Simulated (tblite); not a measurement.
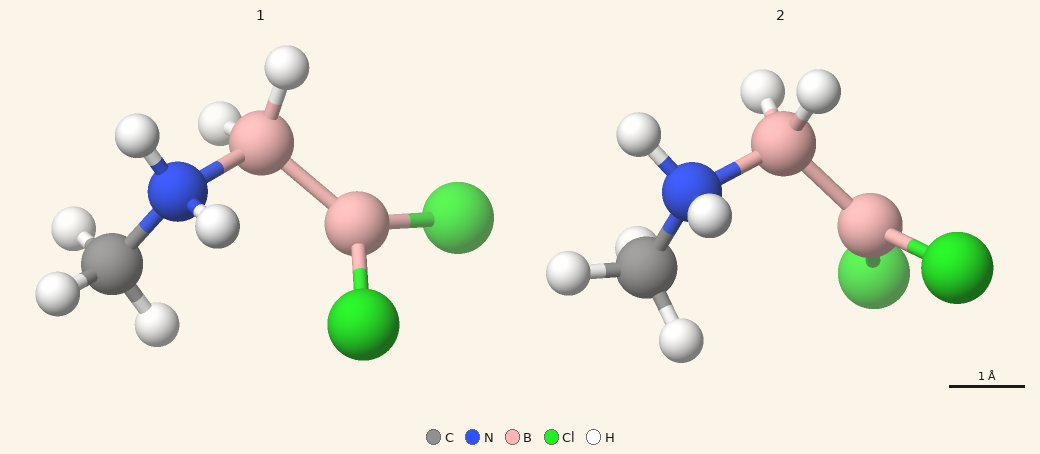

Two geometries of CH7B2Cl2N, drawn at one scale. One is the start of a relaxation, the other its converged end. Style: ball-and-stick. Shown from a free direction.

The calculation used GFN2-xTB geometry optimisation, gas phase (tblite 0.8.0). 

**Which geometry has the lower energy?**

Structure 1 is the relaxed one. The energy falls by 0.920 eV in 91 geometry steps. The atom that moves furthest after the best rigid fit is a Cl atom (1.72 Å). By element the largest moves are Cl 1.72 Å, H 0.77 Å, B 0.33 Å, C 0.27 Å, N 0.09 Å. Among the contacts that change: B–Cl 1.836 → 1.722 Å, B–N 1.528 → 1.642 Å, B–Cl 1.844 → 1.775 Å, H–N 1.064 → 1.015 Å. Among the angles between lasting bonds that change: Cl–B–Cl 122.5° → 113.2°, B–B–Cl 120.1° → 127.3°, N–C–H 104.8° → 111.7°. Among other motions, groups turn about B–B by about 75°, B–N by about 30°.

Run time: the GFN2-xTB geometry optimisation behind this (13 atoms in its input) needed 1.6 s of wall time on one thread of Intel Xeon at 2.7 GHz, with a peak memory of 0.18 GiB. The host was shared with other jobs, which can slow a run.
